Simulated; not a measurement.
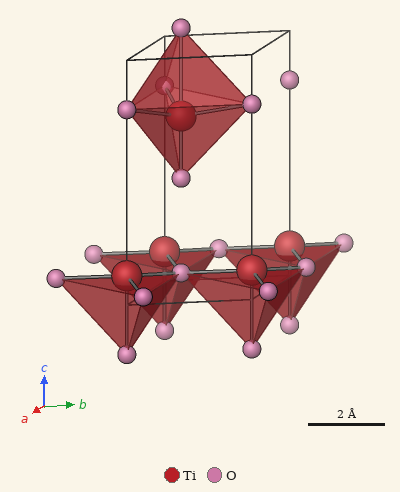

Fig. 1: The starting structure (polyhedral view of the cell of the calculation, seen slightly off an axis; polyhedra are completed across the faces of the cell).

## Ti₂O₃: geometry relaxation (part 1 of 2)

System: Ti₂O₃ (P3m1, 5 atoms in the cell).
Method: DFT PBE, scalar-relativistic, plane waves, PAW, no spin polarisation.

The structure was made by a generator, so it may or may not be a known phase.

## Input
```yaml
crystal:
  lattice:
    - [3.3852662662, 0.0, 0.0]
    - [-1.6926331331, 2.9317265851, 0.0]
    - [0.0, 0.0, 6.5914149109]
  atoms:
    - { symbol: Ti, position: [0.0, 0.0, 0.1200337166] }
    - { symbol: Ti, position: [0.6666666667, 0.3333333333, 0.732217299] }
    - { symbol: O, position: [0.6666666667, 0.3333333333, 0.4783364596] }
    - { symbol: O, position: [0.0, 0.0, 0.7981507715] }
    - { symbol: O, position: [0.6666666667, 0.3333333333, 0.0915481132] }
basis:
  ecutwfc: 420
kpoints:
  mp_grid: { grid: [12, 12, 6] }
hamiltonian:
  xc: pbe
scf:
  occupations: { method: gaussian, width: 0.1 }
output:
  forces: true
  stress: true
  eigenvalues: true
  write_density: true
  write_potential: true
  elf: true
  volumetric_format: npy
relax:
  adjacent_minimum: "off"
  f_tol: 0.01
  max_steps: 80
  cell: { stress_tol: 0.05 }
```

Launch command:
```bash
dft run input.yaml --threads 1 --pin off --max-ram 2560MiB --backend cpu --events-out ev --progress --plain --runs-dir out
```

## The program's output
```
Engine: dft, x86_64-unknown-linux-gnu
Pseudopotentials: kind: paw
Pseudopotential: Ti, paw, valence charge 12, recommended cutoff 420 eV (normal), Ti.paw
Pseudopotential: O, paw, valence charge 6, recommended cutoff 420 eV (normal), O.paw
Functional definition: PBE
  parameter kappa = 0.804
  parameter beta = 0.06672455060314922
  exchange = pbe_x(kappa = kappa, mu = beta*pi^2/3)
  correlation = pbe_c(beta = beta)
Crystal: 5 atoms, lattice volume = 65.418 Å³
Basis set: ecut = 420 eV, 1295 PW (Γ), exchange–correlation on 48×48×90 points (8 copies of the dense FFT grid, shifted against one another)
Bands: 26, of which v1, the nominal top of the filled ones, is band 21 counted from 1 (20 counted from 0)
Symmetry: 6 space group operations
Space group: P3m1 (ITA 156), of the structure as read, at distance tolerance 4.0e-5 Å
k-points: 100 of 864 (time reversal used)
Non-local potential: Ti, projectors of the file, l = 0: 3, l = 1: 2, l = 2: 3, l = 3: 1
Non-local potential: O, projectors of the file, l = 0: 2, l = 1: 2, l = 2: 1
PAW form: soft (Blöchl's): semilocal exchange-correlation on the pseudo side does not see the compensation charge
PAW one-centre angular grid: Ti, 590 points (default); XC on 64 Gauss nodes
PAW one-centre angular grid: O, 110 points (default); XC on 64 Gauss nodes
Initial density: superposition of atomic densities (neutral atoms: chi_scale 0, normalization atom), corrected by the library's trained network
Initial wavefunctions: pseudopotential atomic-orbital guess
Functional: x = pbe(κ = 0.804, μ = 0.2195149727645171), c = pbe(β = 0.06672455060314922)
SCF iter   1: F=—  HF=-6706.175867 eV  |F-HF|=—  |Δ(HF+E_count)|=         —  Δρ=1.25e-2  dr2=9.51e-2  ethr=1.77e-3  ⟨swp⟩=4.3  Hψ=10810  notcnv=0
preconditioner: auto → LDOS  [metal: Δε(μ)=0.021 eV  Ē_g=9.498 eV  σ=0.100 eV  W_gap=0.12  n_scr=22 (ndim 8)  ℏωp=23.4 eV  f_vac=0.061  D(μ)=4.23/eV (n_scr^D=36)  β→1.0]
SCF iter   2: F=—  HF=-6706.173988 eV  |F-HF|=—  |Δ(HF+E_count)|=   1.88e-3  Δρ=6.72e-3  dr2=2.24e-2  ethr=2.26e-4  ⟨swp⟩=2.0  Hψ=4907  notcnv=0  defer=3
SCF iter   3: F=—  HF=-6706.171532 eV  |F-HF|=—  |Δ(HF+E_count)|=   2.46e-3  Δρ=3.15e-3  dr2=4.91e-3  ethr=5.34e-5  ⟨swp⟩=2.0  Hψ=4110  notcnv=0  defer=3
SCF iter   4: F=—  HF=-6706.170936 eV  |F-HF|=—  |Δ(HF+E_count)|=   5.96e-4  Δρ=8.81e-4  dr2=4.89e-4  ethr=1.17e-5  ⟨swp⟩=2.0  Hψ=3505  notcnv=0  defer=3
SCF iter   5: F=—  HF=-6706.171008 eV  |F-HF|=—  |Δ(HF+E_count)|=   7.29e-5  Δρ=7.33e-4  dr2=4.58e-4  ethr=1.17e-6  ⟨swp⟩=2.0  Hψ=3694  notcnv=0  defer=3
SCF iter   6: F=—  HF=-6706.170959 eV  |F-HF|=—  |Δ(HF+E_count)|=   4.94e-5  Δρ=7.37e-5  dr2=3.65e-6  ethr=1.09e-6  ⟨swp⟩=2.0  Hψ=2943  notcnv=0  defer=3
SCF iter   7: F=—  HF=-6706.171033 eV  |F-HF|=—  |Δ(HF+E_count)|=   7.38e-5  Δρ=3.38e-5  dr2=8.51e-7  ethr=8.70e-9  ⟨swp⟩=2.2  Hψ=4732  notcnv=0  defer=3
SCF iter   8: F=-6706.171033 eV  HF=-6706.171033 eV  |F-HF|=4.67e-9  |Δ(HF+E_count)|=   2.27e-7  Δρ=8.37e-6  dr2=4.83e-8  ethr=2.38e-10  ⟨swp⟩=6.7  Hψ=16403  notcnv=0
SCF 1 converged in 8 iterations: F = -6706.171033 eV  dr2 = 4.83e-8
  greatest PAW one-centre occupation: 0.999 electrons in one spin orbital (limit 2), on the Ti atom at site 1 (counted from 0), in its partial waves of l = 0
relax step   1: F+E_penalty+E_count = -6706.17103309 eV  Δ(F+E_penalty+E_count) = +0.000e0 eV  max|allowed force component| = 1.207e-1 eV/Å  Δτ_max = 0.0000 Å  P = +0.013 GPa  Ω = 65.418 Å³  (8 SCF iters, dr2 threshold 1.00e-7 eV, accepted)
Crystal: 5 atoms, lattice volume = 65.180 Å³
Basis set: ecut = 420 eV, 1293 PW (Γ), exchange–correlation on 48×48×90 points (8 copies of the dense FFT grid, shifted against one another)
Initial density: handed on by an earlier stage of this run
Initial wavefunctions: those handed on with the density
iter 1 solved again at ethr=6.75e-6 eV; its pass at ethr=3.10e-3 eV (dr2=2.83e-3 eV) is discarded
SCF iter   1: F=—  HF=-6706.172416 eV  |F-HF|=—  |Δ(HF+E_count)|=         —  Δρ=1.82e-3  dr2=2.71e-3  ethr=6.75e-6  ⟨swp⟩=2.8  Hψ=14484  notcnv=0
preconditioner: auto → LDOS  [metal: Δε(μ)=0.011 eV  Ē_g=9.531 eV  σ=0.100 eV  W_gap=0.06  n_scr=22 (ndim 8)  ℏωp=23.5 eV  f_vac=0.050  D(μ)=4.26/eV (n_scr^D=36)  β→1.0]
SCF iter   2: F=—  HF=-6706.172416 eV  |F-HF|=—  |Δ(HF+E_count)|=   5.94e-8  Δρ=1.36e-3  dr2=1.36e-3  ethr=6.45e-6  ⟨swp⟩=2.0  Hψ=3660  notcnv=0
SCF iter   3: F=—  HF=-6706.172302 eV  |F-HF|=—  |Δ(HF+E_count)|=   1.14e-4  Δρ=9.09e-4  dr2=6.31e-4  ethr=3.24e-6  ⟨swp⟩=2.0  Hψ=3668  notcnv=0
SCF iter   4: F=—  HF=-6706.172220 eV  |F-HF|=—  |Δ(HF+E_count)|=   8.17e-5  Δρ=2.40e-4  dr2=4.16e-5  ethr=1.50e-6  ⟨swp⟩=2.0  Hψ=2900  notcnv=0
SCF iter   5: F=—  HF=-6706.172263 eV  |F-HF|=—  |Δ(HF+E_count)|=   4.29e-5  Δρ=7.49e-5  dr2=3.85e-6  ethr=9.90e-8  ⟨swp⟩=2.3  Hψ=3825  notcnv=0
SCF iter   6: F=-6706.172263 eV  HF=-6706.172263 eV  |F-HF|=4.38e-8  |Δ(HF+E_count)|=   2.23e-7  Δρ=1.40e-5  dr2=1.57e-7  ethr=1.19e-9  ⟨swp⟩=8.0  Hψ=18209  notcnv=0
SCF 2 converged in 6 iterations: F = -6706.172263 eV  dr2 = 1.57e-7
relax step   2: F+E_penalty+E_count = -6706.17226305 eV  Δ(F+E_penalty+E_count) = -1.230e-3 eV  max|allowed force component| = 7.565e-2 eV/Å  Δτ_max = 0.0146 Å  P = +0.079 GPa  Ω = 65.180 Å³  energy of the carried Pulay correction = +8.046e-4 eV  (6 SCF iters, dr2 threshold 5.00e-7 eV, accepted)
Crystal: 5 atoms, lattice volume = 65.302 Å³
iter 1 solved again at ethr=1.21e-6 eV; its pass at ethr=3.10e-3 eV (dr2=5.10e-4 eV) is discarded
SCF iter   1: F=—  HF=-6706.172633 eV  |F-HF|=—  |Δ(HF+E_count)|=         —  Δρ=9.67e-4  dr2=5.14e-4  ethr=1.21e-6  ⟨swp⟩=2.0  Hψ=14538  notcnv=0
preconditioner: auto → LDOS  [metal: Δε(μ)=0.011 eV  Ē_g=9.525 eV  σ=0.100 eV  W_gap=0.06  n_scr=22 (ndim 8)  ℏωp=23.4 eV  f_vac=0.056  D(μ)=4.29/eV (n_scr^D=36)  β→1.0]
SCF iter   2: F=—  HF=-6706.172658 eV  |F-HF|=—  |Δ(HF+E_count)|=   2.48e-5  Δρ=9.72e-4  dr2=6.36e-4  ethr=1.21e-6  ⟨swp⟩=2.0  Hψ=3921  notcnv=0
SCF iter   3: F=—  HF=-6706.172573 eV  |F-HF|=—  |Δ(HF+E_count)|=   8.51e-5  Δρ=3.46e-4  dr2=8.87e-5  ethr=1.21e-6  ⟨swp⟩=2.0  Hψ=3625  notcnv=0
SCF iter   4: F=—  HF=-6706.172615 eV  |F-HF|=—  |Δ(HF+E_count)|=   4.15e-5  Δρ=5.63e-5  dr2=2.90e-6  ethr=2.11e-7  ⟨swp⟩=2.0  Hψ=3363  notcnv=0
SCF iter   5: F=-6706.172614 eV  HF=-6706.172615 eV  |F-HF|=1.56e-7  |Δ(HF+E_count)|=   2.92e-9  Δρ=1.26e-5  dr2=2.46e-7  ethr=1.19e-9  ⟨swp⟩=7.9  Hψ=18517  notcnv=0
SCF 3 converged in 5 iterations: F = -6706.172614 eV  dr2 = 2.46e-7
relax step   3: F+E_penalty+E_count = -6706.17261436 eV  Δ(F+E_penalty+E_count) = -3.513e-4 eV  max|allowed force component| = 2.716e-2 eV/Å  Δτ_max = 0.0053 Å  P = -0.008 GPa  Ω = 65.302 Å³  energy of the carried Pulay correction = +3.908e-4 eV  (5 SCF iters, dr2 threshold 5.00e-7 eV, accepted)
Crystal: 5 atoms, lattice volume = 65.324 Å³
iter 1 solved again at ethr=8.04e-8 eV; its pass at ethr=3.10e-3 eV (dr2=3.38e-5 eV) is discarded
SCF iter   1: F=—  HF=-6706.172577 eV  |F-HF|=—  |Δ(HF+E_count)|=         —  Δρ=2.10e-4  dr2=3.95e-5  ethr=8.04e-8  ⟨swp⟩=2.0  Hψ=14398  notcnv=0
preconditioner: auto → LDOS  [metal: Δε(μ)=0.012 eV  Ē_g=9.526 eV  σ=0.100 eV  W_gap=0.07  n_scr=22 (ndim 8)  ℏωp=23.4 eV  f_vac=0.055  D(μ)=4.27/eV (n_scr^D=36)  β→1.0]
SCF iter   2: F=—  HF=-6706.172628 eV  |F-HF|=—  |Δ(HF+E_count)|=   5.11e-5  Δρ=1.16e-4  dr2=8.28e-6  ethr=8.04e-8  ⟨swp⟩=2.0  Hψ=4507  notcnv=0
SCF iter   3: F=—  HF=-6706.172626 eV  |F-HF|=—  |Δ(HF+E_count)|=   1.41e-6  Δρ=5.37e-5  dr2=1.79e-6  ethr=1.97e-8  ⟨swp⟩=2.0  Hψ=4478  notcnv=0
SCF iter   4: F=—  HF=-6706.172626 eV  |F-HF|=—  |Δ(HF+E_count)|=   2.47e-7  Δρ=2.86e-5  dr2=8.84e-7  ethr=4.25e-9  ⟨swp⟩=2.0  Hψ=3627  notcnv=0
SCF iter   5: F=—  HF=-6706.172626 eV  |F-HF|=—  |Δ(HF+E_count)|=   7.53e-8  Δρ=9.81e-6  dr2=1.06e-7  ethr=2.11e-9  ⟨swp⟩=2.0  Hψ=2864  notcnv=0
SCF iter   6: F=-6706.172626 eV  HF=-6706.172626 eV  |F-HF|=6.70e-9  |Δ(HF+E_count)|=   6.86e-9  Δρ=2.68e-6  dr2=8.00e-9  ethr=1.10e-10  ⟨swp⟩=7.1  Hψ=14571  notcnv=0
SCF 4 converged in 6 iterations: F = -6706.172626 eV  dr2 = 8.00e-9
relax step   4: F+E_penalty+E_count = -6706.17262611 eV  Δ(F+E_penalty+E_count) = -1.176e-5 eV  max|allowed force component| = 2.151e-2 eV/Å  Δτ_max = 0.0010 Å  P = -0.005 GPa  Ω = 65.324 Å³  energy of the carried Pulay correction = +3.152e-4 eV  (6 SCF iters, dr2 threshold 4.61e-8 eV, accepted)
Crystal: 5 atoms, lattice volume = 65.343 Å³
iter 1 solved again at ethr=3.17e-8 eV; its pass at ethr=3.10e-3 eV (dr2=1.33e-5 eV) is discarded
SCF iter   1: F=—  HF=-6706.172531 eV  |F-HF|=—  |Δ(HF+E_count)|=         —  Δρ=1.53e-4  dr2=1.48e-5  ethr=3.17e-8  ⟨swp⟩=2.2  Hψ=14420  notcnv=0
preconditioner: auto → LDOS  [metal: Δε(μ)=0.013 eV  Ē_g=9.527 eV  σ=0.100 eV  W_gap=0.07  n_scr=22 (ndim 8)  ℏωp=23.4 eV  f_vac=0.055  D(μ)=4.26/eV (n_scr^D=36)  β→1.0]
SCF iter   2: F=—  HF=-6706.172586 eV  |F-HF|=—  |Δ(HF+E_count)|=   5.42e-5  Δρ=7.04e-5  dr2=3.02e-6  ethr=3.17e-8  ⟨swp⟩=2.0  Hψ=4502  notcnv=0
SCF iter   3: F=—  HF=-6706.172585 eV  |F-HF|=—  |Δ(HF+E_count)|=   3.44e-7  Δρ=3.40e-5  dr2=7.52e-7  ethr=7.20e-9  ⟨swp⟩=2.0  Hψ=4320  notcnv=0
SCF iter   4: F=—  HF=-6706.172585 eV  |F-HF|=—  |Δ(HF+E_count)|=   9.09e-8  Δρ=1.29e-5  dr2=1.35e-7  ethr=1.79e-9  ⟨swp⟩=2.0  Hψ=3614  notcnv=0
SCF iter   5: F=-6706.172585 eV  HF=-6706.172585 eV  |F-HF|=6.73e-9  |Δ(HF+E_count)|=   1.26e-8  Δρ=3.75e-6  dr2=1.17e-8  ethr=6.88e-11  ⟨swp⟩=8.0  Hψ=14744  notcnv=0
SCF 5 converged in 5 iterations: F = -6706.172585 eV  dr2 = 1.17e-8
relax step   5: F+E_penalty+E_count = -6706.17258509 eV  Δ(F+E_penalty+E_count) = +4.102e-5 eV  max|allowed force component| = 6.042e-3 eV/Å  Δτ_max = 0.0011 Å  P = -0.000 GPa  Ω = 65.343 Å³  energy of the carried Pulay correction = +2.518e-4 eV  (5 SCF iters, dr2 threshold 2.89e-8 eV, accepted)
Initial wavefunctions: pseudopotential atomic-orbital guess (no wavefunctions were taken with the density)
iter 1 solved again at ethr=9.71e-8 eV; its pass at ethr=3.10e-3 eV (dr2=4.08e-5 eV) is discarded
SCF iter   1: F=—  HF=-6706.172332 eV  |F-HF|=—  |Δ(HF+E_count)|=         —  Δρ=1.96e-5  dr2=9.81e-8  ethr=9.71e-8  ⟨swp⟩=3.4  Hψ=17052  notcnv=0
preconditioner: auto → LDOS  [metal: Δε(μ)=0.012 eV  Ē_g=9.528 eV  σ=0.100 eV  W_gap=0.07  n_scr=22 (ndim 8)  ℏωp=23.4 eV  f_vac=0.055  D(μ)=4.26/eV (n_scr^D=36)  β→1.0]
SCF iter   2: F=—  HF=-6706.172390 eV  |F-HF|=—  |Δ(HF+E_count)|=   5.80e-5  Δρ=2.31e-5  dr2=2.90e-7  ethr=2.34e-10  ⟨swp⟩=3.0  Hψ=5546  notcnv=0
SCF iter   3: F=—  HF=-6706.172390 eV  |F-HF|=—  |Δ(HF+E_count)|=   5.35e-9  Δρ=1.02e-5  dr2=3.12e-8  ethr=2.34e-10  ⟨swp⟩=2.0  Hψ=3693  notcnv=0
SCF iter   4: F=—  HF=-6706.172390 eV  |F-HF|=—  |Δ(HF+E_count)|=   9.89e-9  Δρ=6.31e-6  dr2=1.63e-8  ethr=7.42e-11  ⟨swp⟩=2.0  Hψ=3608  notcnv=0
SCF iter   5: F=—  HF=-6706.172390 eV  |F-HF|=—  |Δ(HF+E_count)|=   6.96e-9  Δρ=1.34e-6  dr2=9.15e-10  ethr=3.88e-11  ⟨swp⟩=2.1  Hψ=3712  notcnv=0
SCF iter   6: F=—  HF=-6706.172390 eV  |F-HF|=—  |Δ(HF+E_count)|=  2.97e-10  Δρ=9.14e-7  dr2=2.66e-10  ethr=2.18e-12  ⟨swp⟩=2.0  Hψ=3841  notcnv=0
SCF iter   7: F=-6706.172390 eV  HF=-6706.172390 eV  |F-HF|=5.46e-12  |Δ(HF+E_count)|=  1.51e-10  Δρ=2.21e-7  dr2=1.63e-11  ethr=1.00e-12  ⟨swp⟩=4.8  Hψ=11773  notcnv=0
SCF 6 converged in 7 iterations: F = -6706.172390 eV  dr2 = 1.63e-11
relax step   6: F+E_penalty+E_count = -6706.17238998 eV  Δ(F+E_penalty+E_count) = +1.951e-4 eV  max|allowed force component| = 5.968e-3 eV/Å  Δτ_max = 0.0000 Å  P = -0.008 GPa  Ω = 65.343 Å³  stress off target by 1.15e-2 GPa  SCF on the basis re-selected at this cell (its energy is not comparable with the rows above)  (7 SCF iters)
```

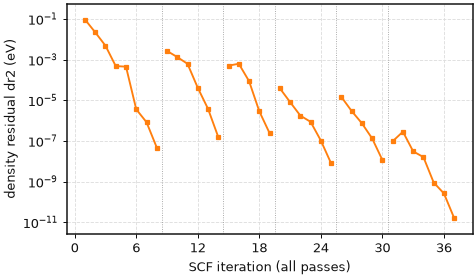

Fig. 2: Convergence of the self-consistent field: density residual dr2 against the SCF iteration. The dotted lines part the SCF passes of the relaxation: geometry steps, rejected trials and re-solves on a re-selected basis. The 6 passes take 5 to 8 iterations each, 37 in all.

The PBE cell relaxation behind this (5 atoms in its input) took 36 s of wall time on one thread of AMD EPYC 9R45 (Zen 5), with a peak memory of 0.47 GiB. The host was shared with other jobs. The program was a development build.
